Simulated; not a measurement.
**From PBE to G0W0: GeH/GeH (chair multilayer)**

How far does one-shot GW move the PBE gap of GeH/GeH (chair multilayer)?

Calculated with an electronic-structure code; PBE, then G0W0 on it, plane waves, PAW.

## Step 1: The structure

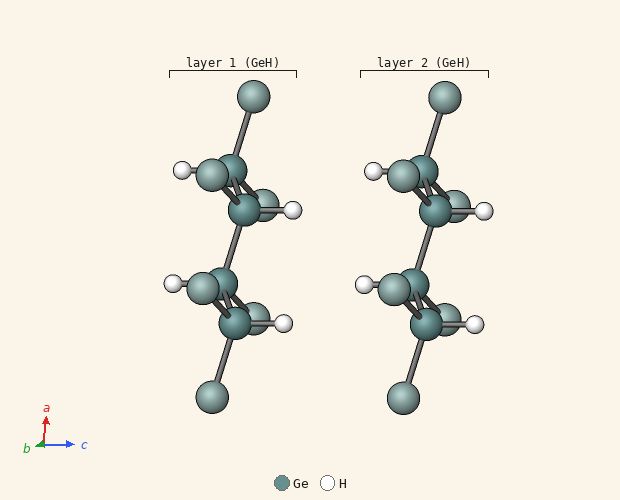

The starting structure, seen from the side, with the c axis across the page (germanium teal, hydrogen white). 2×1×1 cells are drawn. Some periodic images of atoms are drawn too.

The cell holds 8 atoms: 4 Ge and 4 H. Its edges and angles: a = 4.090 Å, b = 4.090 Å, c = 47.200 Å, α = 90.0°, β = 90.0°, γ = 120.0°. Regions: layer 1 (GeH), 4 atoms (2 Ge and 2 H); layer 2 (GeH), 4 atoms (2 Ge and 2 H). Vacuum lies along c.

The start is a generated structure, not a measured one. At the settings of the band run the largest force is still 0.05 eV/Å. The Coulomb interaction is cut off across the vacuum.

## Step 2: Relaxation

The structure is relaxed first.

This step: DFT, PBE-D3(BJ), plane waves, PAW; PAW set soft_1.

Input file input.yaml:

```yaml
crystal:
  lattice:
    - [4.09, 0.0, 0.0]
    - [-2.045, 3.5420439015, 0.0]
    - [0.0, 0.0, 47.2]
  atoms:
    - { symbol: Ge, position: [0.3333333333, 0.6666666667, 0.4425847458] }
    - { symbol: Ge, position: [0.6666666667, 0.3333333333, 0.4269067796] }
    - { symbol: H, position: [0.3333333333, 0.6666666667, 0.4756355932] }
    - { symbol: H, position: [0.6666666667, 0.3333333333, 0.3938559322] }
    - { symbol: Ge, position: [0.3333333333, 0.6666666667, 0.5730932204] }
    - { symbol: Ge, position: [0.6666666667, 0.3333333333, 0.5574152542] }
    - { symbol: H, position: [0.3333333333, 0.6666666667, 0.6061440678] }
    - { symbol: H, position: [0.6666666667, 0.3333333333, 0.5243644068] }
  periodic: [true, true, false]
kpoints:
  mp_grid: { grid: [6, 6, 1] }
hamiltonian:
  xc: pbe
  dispersion: d3bj
  pseudopotentials: { kind: paw, paw: { folder: soft_1 } }
scf:
  occupations: { method: fermi_dirac, width: 0.02 }
relax:
  f_tol: 0.01
  max_steps: 100
  cell: {}
```

The run is started by

```sh
dft run input.yaml --threads 4 --pin off --max-ram 17510MiB --backend cpu --events-out ev --progress --plain --runs-dir out
```

Numbers of over 12 decimals in the logs are rounded to 6 here.

Output:

```text
Engine: dft, x86_64-unknown-linux-gnu
Pseudopotentials: kind: paw
Pseudopotential: Ge, paw, valence charge 14, recommended cutoff 420 eV (normal), soft_1/Ge.paw
Pseudopotential: H, paw, valence charge 1, recommended cutoff 420 eV (normal), soft_1/H.paw
Functional definition: PBE
  parameter kappa = 0.804
  parameter beta = 0.066725
  exchange = pbe_x(kappa = kappa, mu = beta*pi^2/3)
  correlation = pbe_c(beta = beta)
Crystal: 8 atoms, lattice volume = 683.784 Å³
Basis set: ecut = 420 eV, 13273 PW (Γ), exchange–correlation on 60×60×640 points (8 copies of the dense FFT grid, shifted against one another)
Bands: 38, of which v1, the nominal top of the filled ones, is band 30 counted from 1 (29 counted from 0)
Symmetry: 12 space group operations
Space group: P-3m1 (ITA 164), of the structure as read, at distance tolerance 8.8e-5 Å
k-points: 7 of 36
Non-local potential: Ge, projectors of the file, l = 0: 2, l = 1: 2, l = 2: 3, l = 3: 1
Non-local potential: H, projectors of the file, l = 0: 2, l = 1: 1
PAW form: soft (Blöchl's): semilocal exchange-correlation on the pseudo side does not see the compensation charge
PAW one-centre angular grid: Ge, 590 points (default); XC on 64 Gauss nodes
PAW one-centre angular grid: H, 110 points (default); XC on 64 Gauss nodes
Initial density: superposition of atomic densities (neutral atoms: chi_scale 0, normalization atom)
Initial wavefunctions: pseudopotential atomic-orbital guess
Functional: x = pbe(κ = 0.804, μ = 0.219515), c = pbe(β = 0.066725)
SCF iter   1: F=—  HF=-17244.332098 eV  |F-HF|=—  |Δ(HF+E_count)|=         —  Δρ=2.49e-2  dr2=3.56e0  ethr=3.10e-3  ⟨swp⟩=11.6  Hψ=1368  notcnv=0
preconditioner: auto → Resta (q_TF=auto, 1.819 Å⁻¹)  ε∞=1.5  [insulator: Δε(μ)=0.932 eV  Ē_g=9.439 eV  σ=0.020 eV  W_gap=1.00  n_scr=68 (ndim 8)  ℏωp=6.4 eV  f_vac=0.740  D(μ)=0.00/eV (n_scr^D=0)  ε∞_Penn≈1.5  vacuum switching on, ρ_ref=6.5e-3 e/Å³]
SCF iter   2: F=—  HF=-17243.502321 eV  |F-HF|=—  |Δ(HF+E_count)|=   8.30e-1  Δρ=1.05e-2  dr2=6.76e-1  ethr=3.10e-3  ⟨swp⟩=3.4  Hψ=438  notcnv=0  defer=15
SCF iter   3: F=—  HF=-17243.339454 eV  |F-HF|=—  |Δ(HF+E_count)|=   1.63e-1  Δρ=1.26e-3  dr2=9.78e-3  ethr=1.13e-3  ⟨swp⟩=4.1  Hψ=424  notcnv=0  defer=15
SCF iter   4: F=—  HF=-17243.337434 eV  |F-HF|=—  |Δ(HF+E_count)|=   2.02e-3  Δρ=5.02e-4  dr2=2.86e-3  ethr=1.63e-5  ⟨swp⟩=5.0  Hψ=638  notcnv=0  defer=15
SCF iter   5: F=—  HF=-17243.337687 eV  |F-HF|=—  |Δ(HF+E_count)|=   2.53e-4  Δρ=2.50e-4  dr2=1.74e-3  ethr=4.77e-6  ⟨swp⟩=4.1  Hψ=564  notcnv=0  defer=15
SCF iter   6: F=—  HF=-17243.337543 eV  |F-HF|=—  |Δ(HF+E_count)|=   1.44e-4  Δρ=1.03e-4  dr2=2.11e-4  ethr=2.89e-6  ⟨swp⟩=1.9  Hψ=282  notcnv=0  defer=15
SCF iter   7: F=—  HF=-17243.337517 eV  |F-HF|=—  |Δ(HF+E_count)|=   2.59e-5  Δρ=3.27e-5  dr2=2.05e-5  ethr=3.52e-7  ⟨swp⟩=3.1  Hψ=513  notcnv=0  defer=15
SCF iter   8: F=—  HF=-17243.337542 eV  |F-HF|=—  |Δ(HF+E_count)|=   2.45e-5  Δρ=5.63e-6  dr2=4.34e-7  ethr=3.42e-8  ⟨swp⟩=2.3  Hψ=336  notcnv=0  defer=15
SCF iter   9: F=-17243.337542 eV  HF=-17243.337542 eV  |F-HF|=1.89e-8  |Δ(HF+E_count)|=   2.80e-7  Δρ=1.45e-6  dr2=2.21e-8  ethr=1.67e-10  ⟨swp⟩=6.1  Hψ=1195  notcnv=0
SCF 1 converged in 9 iterations: F = -17243.337542 eV  dr2 = 2.21e-8
  greatest PAW one-centre occupation: 0.998 electrons in one spin orbital (limit 2), on the Ge atom at site 5 (counted from 0), in its partial waves of l = 2
relax step   1: F+E_penalty+E_count = -17243.33754194 eV  Δ(F+E_penalty+E_count) = +0.000e0 eV  max|allowed force component| = 1.334e-1 eV/Å  Δτ_max = 0.0000 Å  P = -1.536 N/m  Ω = 683.784 Å³  fix = [c, alpha, beta]  reactions: c +0.000 N/m  (9 SCF iters, dr2 threshold 1.00e-7 eV, accepted)
[... from here on, the SCF cycles and remarks between the steps are left out ...]
relax step   2: F+E_penalty+E_count = -17243.37254544 eV  Δ(F+E_penalty+E_count) = -3.500e-2 eV  max|allowed force component| = 4.704e-2 eV/Å  Δτ_max = 0.1500 Å  P = -0.560 N/m  Ω = 673.471 Å³  energy of the carried Pulay correction = +9.141e-4 eV  fix = [c, alpha, beta]  reactions: c -0.000 N/m  (7 SCF iters, dr2 threshold 8.00e-7 eV, accepted)
relax step   3: F+E_penalty+E_count = -17243.39870596 eV  Δ(F+E_penalty+E_count) = -2.616e-2 eV  max|allowed force component| = 9.878e-2 eV/Å  Δτ_max = 0.1951 Å  P = +0.173 N/m  Ω = 663.875 Å³  energy of the carried Pulay correction = +1.777e-3 eV  fix = [c, alpha, beta]  reactions: c +0.000 N/m  (7 SCF iters, dr2 threshold 1.96e-7 eV, accepted)
relax step   4: F+E_penalty+E_count = -17243.41961021 eV  Δ(F+E_penalty+E_count) = -2.090e-2 eV  max|allowed force component| = 6.369e-2 eV/Å  Δτ_max = 0.1956 Å  P = +0.492 N/m  Ω = 663.969 Å³  energy of the carried Pulay correction = +1.769e-3 eV  fix = [c, alpha, beta]  reactions: c +0.000 N/m  (7 SCF iters, dr2 threshold 6.10e-7 eV, accepted)
relax step   5: F+E_penalty+E_count = -17243.42670365 eV  Δ(F+E_penalty+E_count) = -7.093e-3 eV  max|allowed force component| = 3.990e-2 eV/Å  Δτ_max = 0.1941 Å  P = +0.361 N/m  Ω = 665.462 Å³  energy of the carried Pulay correction = +1.634e-3 eV  fix = [c, alpha, beta]  reactions: c +0.000 N/m  (7 SCF iters, dr2 threshold 2.53e-7 eV, accepted)
relax step   6: F+E_penalty+E_count = -17243.42824118 eV  Δ(F+E_penalty+E_count) = -1.538e-3 eV  max|allowed force component| = 1.276e-2 eV/Å  Δτ_max = 0.0628 Å  P = -0.057 N/m  Ω = 670.244 Å³  energy of the carried Pulay correction = +1.203e-3 eV  fix = [c, alpha, beta]  reactions: c -0.000 N/m  (7 SCF iters, dr2 threshold 9.95e-8 eV, accepted)
relax step   7: F+E_penalty+E_count = -17243.42854828 eV  Δ(F+E_penalty+E_count) = -3.071e-4 eV  max|allowed force component| = 1.021e-3 eV/Å  Δτ_max = 0.0158 Å  P = +0.000 N/m  Ω = 669.435 Å³  energy of the carried Pulay correction = +1.276e-3 eV  fix = [c, alpha, beta]  reactions: c +0.000 N/m  (7 SCF iters, dr2 threshold 1.02e-8 eV, accepted)
relax step   8: F+E_penalty+E_count = -17243.42740174 eV  Δ(F+E_penalty+E_count) = +1.147e-3 eV  max|allowed force component| = 7.590e-4 eV/Å  Δτ_max = 0.0000 Å  P = -0.008 N/m  Ω = 669.435 Å³  fix = [c, alpha, beta]  reactions: c -0.000 N/m  stress off target by 8.19e-3 N/m on what of the cell is left free  SCF on the basis re-selected at this cell (its energy is not comparable with the rows above)  (6 SCF iters)
basis re-selected at this cell: Δ(F+E_penalty+E_count) = +1.147e-3 eV, ΔP = -0.009 N/m vs the last step (what re-selecting the basis moved, of the pressure what is left beyond the Pulay correction that the steps carried, after the strain that the cell walked since its last selection, with what the two solves' SCF thresholds leave and, on support functions, any second-order correction that the steps lacked; it is no m [...]
SCF converged after 6 iterations
Free energy (F): -17243.427402 eV
Harris-Foulkes:  -17243.427402 eV  (|F-HF|=1.24e-10)
Internal energy: -17243.427402 eV  (E = F + TS)
E sigma→0 (E₀):  -17243.427402 eV
Fermi energy:    -4.394766 eV
--- Per-component energies (eV) ---
  E_band       = -1346.824838
  E_kinetic    = 422.012858
  E_local      = -214670.378637  (includes V_loc(G=0)·N_el)
  E_nonlocal   = 876.604224
  E_hartree    = 106752.016874
  E_xc         = -319.696418
  E_vxc        = -303.074212  (∫ρ·V_xc dr)
  E_paw        = -8059.665051  (= ΣΔE_a)
  E_vpaw       = -1176.019539  (= ΣTr[D̂ρ^β])
  E_aug_tail   = -0.003651  (compensation charges beyond the density's cutoff)
  E_ewald      = 97756.545751
  E_disp       = -0.863353  (pairwise vdW)
  E_smearing   = -0.000000  (= −TS)
  E_closure    = -0.000000  (closes the sum)
  Σ components = -17243.427402   (vs F -17243.427402, Δ=0.00e0)
--- Forces (eV/Å), atoms counted from 1 ---
  atom   1  Ge     0.00000000    -0.00000000     0.00075901
  atom   2  Ge     0.00000000     0.00000000     0.00007683
  atom   3  H     -0.00000000     0.00000000     0.00069905
  atom   4  H      0.00000000    -0.00000000    -0.00050709
  atom   5  Ge    -0.00000000    -0.00000000    -0.00007683
  atom   6  Ge     0.00000000     0.00000000    -0.00075901
  atom   7  H     -0.00000000     0.00000000     0.00050709
  atom   8  H     -0.00000000    -0.00000000    -0.00069905
  max |Σ_I F_I| component: 1.39e-17 eV/Å
--- 2D stress c σ (N/m, compression-positive) ---
       -0.008188       0.000000       0.000000
        0.000000      -0.008188       0.000000
        0.000000       0.000000      -0.000000
  P = ½ c Tr σ = -0.0082 N/m
--- Relaxed structure (7 steps of the walk, 7 accepted, 1 SCFs on fresh bases) ---
  F+E_penalty+E_count = -17243.42740174 eV   max|allowed force component| = 7.590e-4 eV/Å   (the final SCF, on the basis selected at the relaxed cell)
  cell:  # Å, volume = 669.4347 Å³
    - [4.046857, 0, 0]
    - [-2.023428, 3.504681, 0]
    - [0, 0, 47.2]
  atoms:
    - { symbol: Ge, position: [0.333333, 0.666667, 0.456446] }
    - { symbol: Ge, position: [0.666667, 0.333333, 0.440875] }
    - { symbol: H, position: [0.333333, 0.666667, 0.489213] }
    - { symbol: H, position: [0.666667, 0.333333, 0.408030] }
    - { symbol: Ge, position: [0.333333, 0.666667, 0.559125] }
    - { symbol: Ge, position: [0.666667, 0.333333, 0.543554] }
    - { symbol: H, position: [0.333333, 0.666667, 0.591970] }
    - { symbol: H, position: [0.666667, 0.333333, 0.510787] }
```

It took 9.6 s on 4 threads of AMD EPYC 9R45, shared host; peak memory 1.2 GiB.

Step by step:

| step | energy less that of the first step (eV) | largest force component (eV/Å) | volume (Å³) |
| --- | --- | --- | --- |
| 1 | 0.0000 | 0.1334 | 683.78 |
| 2 | -0.0350 | 0.0470 | 673.47 |
| 3 | -0.0612 | 0.0988 | 663.87 |
| 4 | -0.0821 | 0.0637 | 663.97 |
| 5 | -0.0892 | 0.0399 | 665.46 |
| 6 | -0.0907 | 0.0128 | 670.24 |
| 7 | -0.0910 | 0.0010 | 669.43 |
| 8* | -0.0899 | 0.0008 | 669.43 |

Relaxation steps marked * repeat the geometry before them on a plane-wave basis chosen anew for their cell, so energy and pressure can jump there.

Forces are held to the 12 operations that the run works with; a distortion that breaks them can't arise in this run.

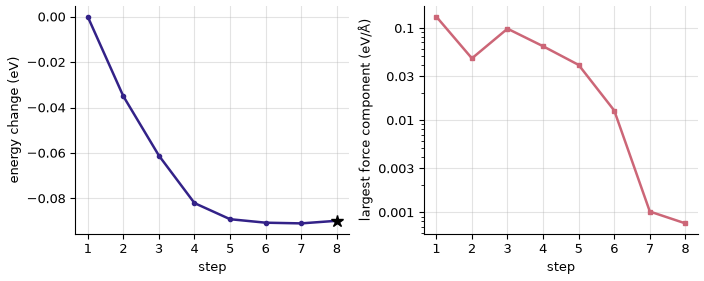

Energy and largest force along the relaxation. Stars mark steps on a basis chosen anew.

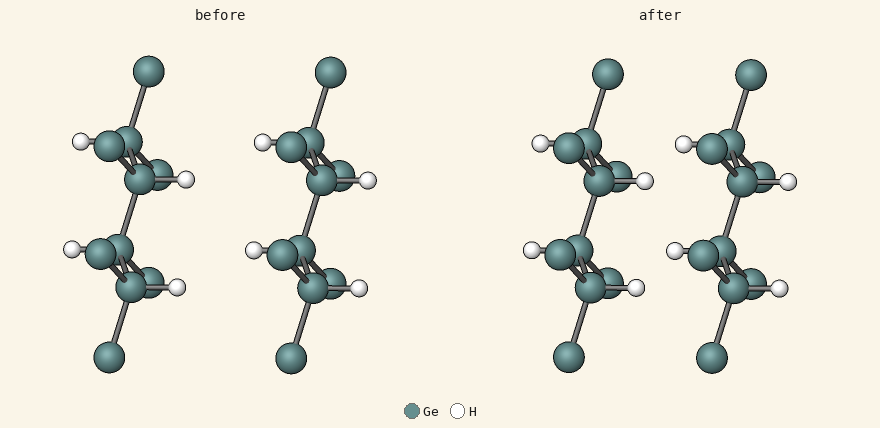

The structure before and after the relaxation, drawn at the same scale.

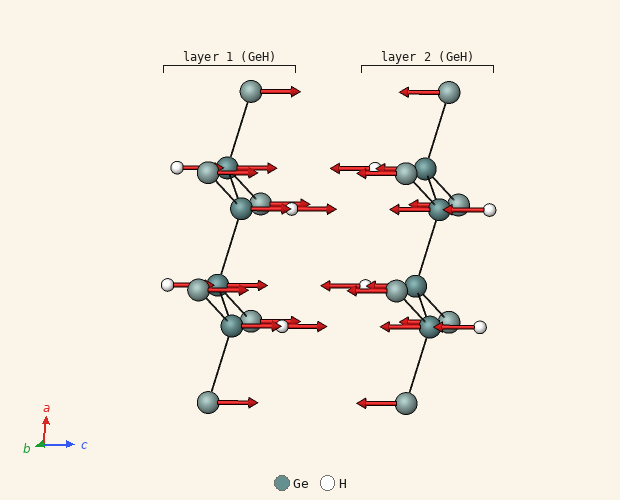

Displacements in the relaxation, exaggerated, measured against the changing cell; the longest in the cell stands for 0.67 Å. 2×1×1 cells are drawn. Some periodic images of atoms are drawn too.

| cell as run | before | after | change |
| --- | --- | --- | --- |
| a (Å) | 4.090 | 4.047 | -1.1 % |
| b (Å) | 4.090 | 4.047 | -1.1 % |

The atoms that moved most (Å, along periodic axes as changes of fractional coordinates times the final cell, across vacuum about the mean position):

| atom | dx | dy | dz | length |
| --- | --- | --- | --- | --- |
| H7 | 0.000 | 0.000 | -0.669 | 0.669 |
| H4 | 0.000 | 0.000 | 0.669 | 0.669 |
| Ge2 | 0.000 | 0.000 | 0.659 | 0.659 |
| Ge5 | 0.000 | 0.000 | -0.659 | 0.659 |
| Ge1 | 0.000 | 0.000 | 0.654 | 0.654 |
| Ge6 | 0.000 | 0.000 | -0.654 | 0.654 |
| H8 | 0.000 | 0.000 | -0.641 | 0.641 |
| H3 | 0.000 | 0.000 | 0.641 | 0.641 |

## Step 3: The PBE band structure

Levels along a band path and on the mesh show where this functional puts the band edges.

This step: DFT, PBE, plane waves, PAW; PAW set soft_1.

The cell differs from the one that the last finished run ended in (c 47.200 → 40.600 Å).

Input file input.yaml:

```yaml
crystal:
  lattice:
    - [4.0468565265, 0.0, 0.0]
    - [-2.0234282633, 3.5046805574, 0.0]
    - [0.0, 0.0, 40.6]
  atoms:
    - { symbol: Ge, position: [0.3333333333, 0.6666666667, 0.4493656809] }
    - { symbol: Ge, position: [0.6666666667, 0.3333333333, 0.4312639235] }
    - { symbol: H, position: [0.3333333333, 0.6666666667, 0.4874590013] }
    - { symbol: H, position: [0.6666666667, 0.3333333333, 0.3930794254] }
    - { symbol: Ge, position: [0.3333333333, 0.6666666667, 0.5687360765] }
    - { symbol: Ge, position: [0.6666666667, 0.3333333333, 0.5506343191] }
    - { symbol: H, position: [0.3333333333, 0.6666666667, 0.6069205746] }
    - { symbol: H, position: [0.6666666667, 0.3333333333, 0.5125409987] }
  periodic: [true, true, false]
kpoints:
  mp_grid: { grid: [6, 6, 1] }
  band_path:
    path:
      - [0, 0, 0]
      - [0.5, 0, 0]
      - [0.3333333333333, 0.3333333333333, 0]
      - [0, 0, 0]
    npoints: 10
hamiltonian:
  xc: pbe
  pseudopotentials: { kind: paw, paw: { folder: soft_1 } }
scf:
  occupations: { method: fermi_dirac, width: 0.02 }
  n_extra_bands: 6
output:
  eigenvalues: true
  forces: true
  stress: true
  write_density: true
  write_potential: true
  elf: true
  volumetric_format: npy
```

Output:

```text
[...]
Crystal: 8 atoms, lattice volume = 575.827 Å³
Basis set: ecut = 420 eV, 11295 PW (Γ), exchange–correlation on 60×60×576 points (8 copies of the dense FFT grid, shifted against one another)
Bands: 36, of which v1, the nominal top of the filled ones, is band 30 counted from 1 (29 counted from 0)
Symmetry: 12 space group operations
[...]
k-points: 7 of 36
[...]
SCF iter   1: F=—  HF=-17243.507372 eV  |F-HF|=—  |Δ(HF+E_count)|=         —  Δρ=2.73e-2  dr2=3.52e0  ethr=3.10e-3  ⟨swp⟩=10.9  Hψ=1314  notcnv=0
[...]
SCF iter   9: F=-17242.563992 eV  HF=-17242.563992 eV  |F-HF|=1.38e-8  |Δ(HF+E_count)|=   2.34e-7  Δρ=1.22e-6  dr2=9.77e-9  ethr=1.67e-10  ⟨swp⟩=23.9  Hψ=2350  notcnv=0
SCF 1 converged in 9 iterations: F = -17242.563992 eV  dr2 = 9.77e-9
[...]
NSCF: frozen V_eff on 31 k-points
WARN: The output density's exchange-correlation potential varies sharply where the density is thin. Do not read a vacuum level from v_tot or v_xc, or from such a field of the output density. On a cell that repeats whose density bears no net charge and no dipole along the vacuum's axis use v_es (v_loc + v_h of the components); under efield.dipole_correction with no amplitude use v_es + v_field, which holds any externa [...]
SCF converged after 9 iterations
Free energy (F): -17242.563992 eV
[...]
Internal energy: -17242.563992 eV  (E = F + TS)
E sigma→0 (E₀):  -17242.563992 eV
Fermi energy:    -4.394776 eV
[...]
--- Forces (eV/Å), atoms counted from 1 ---
  atom   1  Ge    -0.00000000     0.00000000    -0.04964273
  atom   2  Ge     0.00000000    -0.00000000    -0.05114218
  atom   3  H      0.00000000    -0.00000000    -0.00839535
  atom   4  H     -0.00000000     0.00000000    -0.01419031
  atom   5  Ge    -0.00000000     0.00000000     0.05114218
  atom   6  Ge     0.00000000    -0.00000000     0.04964273
  atom   7  H      0.00000000    -0.00000000     0.01419031
  atom   8  H     -0.00000000     0.00000000     0.00839535
  max |Σ_I F_I| component: 6.94e-18 eV/Å
--- 2D stress c σ (N/m, compression-positive) ---
        1.026737       0.000000       0.000000
        0.000000       1.026737       0.000000
        0.000000       0.000000       0.000000
  P = ½ c Tr σ = 1.0267 N/m
--- Band table (eV; the first three rows and the last of 7) ---
  k-point 0: bands = [... 26 lower, -4.9403, -4.9403, -4.8865, -4.8865, -3.9183, -3.6350, -1.0468, -0.7842, ... 2 higher]
  k-point 1: bands = [... 26 lower, -6.9564, -6.5523, -5.4614, -5.4020, -2.5315, -2.3878, -1.0698 (-1.0698°), -0.7318 (-0.7318°), ... 2 higher]
  k-point 2: bands = [... 26 lower, -7.5799, -7.3531, -6.1815, -6.1179, -2.9527, -2.6774, -1.0485, -0.5975 (-0.5975°), ... 2 higher]
  k-point 6: bands = [... 26 lower, -8.2030, -8.1135, -7.7134, -7.7134, -1.1101, -0.9031, -0.9031, -0.0447, ... 2 higher]
  ° read free of the cell's end (the report's vacuum.weakly_bound_levels)
```

It took 2.9 s on 4 threads; peak memory 1 GiB; 11 s of CPU time.

The column dr2 measures how far the density is from self-consistency, as an energy; F and HF (Harris–Foulkes) agree once it is small.

Numbers from this step:

```
filled bands                    : 30
gap                             : 0.9682 eV
valence top at                  : Γ
conduction bottom at            : Γ
least direct gap                : 0.9682 eV
cell height                     : 40.6 Å
thickness between outer atoms   : 8.682 Å
ionisation potential (top face) : 4.887 eV
electron affinity (top face)    : 3.918 eV
```

Over mesh and path the gap is 0.968 eV, direct, at k = Γ. The program's warnings for this run: xc potential rough in thin density.

The electronic bands at the labelled points (eV, zero at the top of the highest nominally filled band):

| point | band 27 | band 28 | band 29 | band 30 | band 31 | band 32 | band 33 | band 34 |
| --- | --- | --- | --- | --- | --- | --- | --- | --- |
| Γ | -0.05 | -0.05 | 0.00 | 0.00 | 0.97 | 1.25 | 3.84 | 4.10 |
| M | -2.94 | -2.69 | -1.58 | -1.51 | 1.86 | 1.94 | 3.61 | 4.01 |
| K | -3.32 | -3.23 | -2.83 | -2.83 | 3.78 | 3.98 | 3.98 | 4.84 |
| Γ | -0.05 | -0.05 | 0.00 | 0.00 | 0.97 | 1.25 | 3.84 | 4.10 |

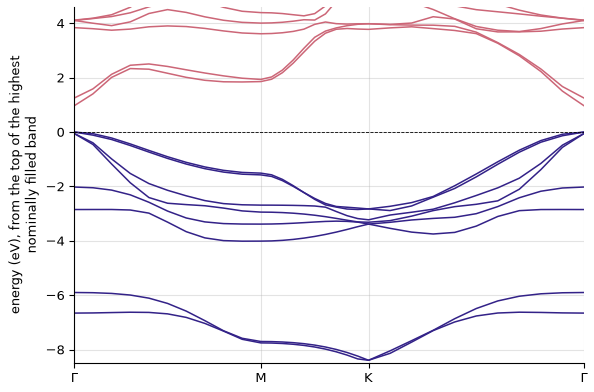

Electronic bands along the path; lines of filled and empty bands in two colours.

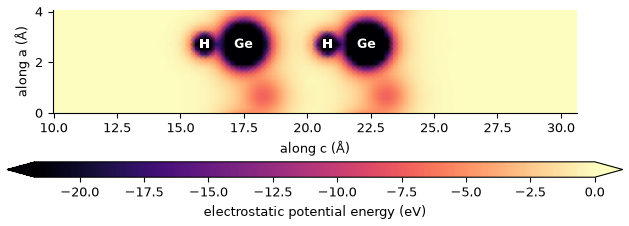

Electrostatic potential energy in the ca plane at fractional y = 0.333, with atoms of Ge and H within 0.2 Å of it. With pseudopotentials it is smooth inside the atoms' cores, unlike the true potential. The far vacuum is left out of the map.

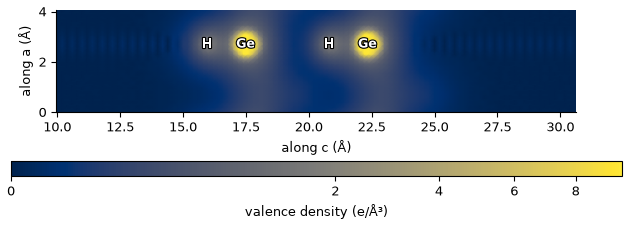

Valence density in the ca plane at fractional y = 0.333, with atoms of Ge and H within 0.2 Å of it. It is the smooth field of the valence electrons, not physical close to the nuclei. The colour scale is stretched toward low values. The far vacuum is left out of the map.

[end of part 1 of 2]

[Paths, hosts, dates, memory and timing lines, banners, echoed tables and standing remarks are left out of the program output.]

[Logs are printed without paths, hosts, clocks, repeated set-up lines and the standing remarks that a program may print on its own settings, such as how far it seeks lower states.]

[Runs of the session that timed out or met a known fault of the program may be left out.]

[Cells called generated may have been cut or substituted from an entry of the Crystallography Open Database or the Materials Project.]

[Hosts, paths, dates, database ids (printed as entryN), source tags and the programs' standing remarks are cut or masked in the printed files.]
